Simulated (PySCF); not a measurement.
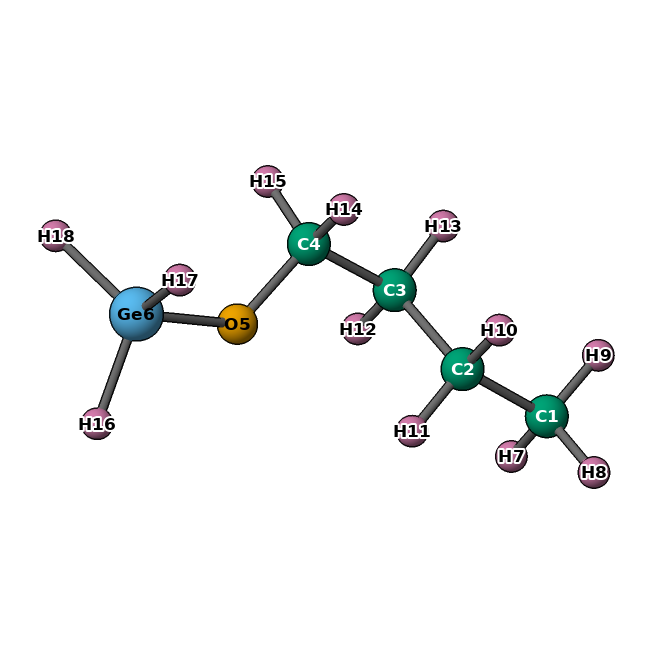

The questions are on isotropic NMR shieldings of the C atoms. Geometry: an end point of a reaction path computed with GFN2-xTB. Level of theory: GIAO PBE0/pcSseg-1 NMR shielding, non-relativistic, gas phase (PySCF 2.14.0).

Give the isotropic NMR shieldings of the C atoms atom by atom.

| atom | σ (ppm) |
| --- | --- |
| C1 | 169.9 |
| C2 | 162.2 |
| C3 | 146.6 |
| C4 | 114.6 |

Run time: the PBE0/pcSseg-1 NMR shielding run behind this (18 atoms in its input) took 35 s of wall time on one thread of Arm Neoverse V1, with a peak memory of 0.85 GiB. The host was shared with other jobs, which can slow a run.
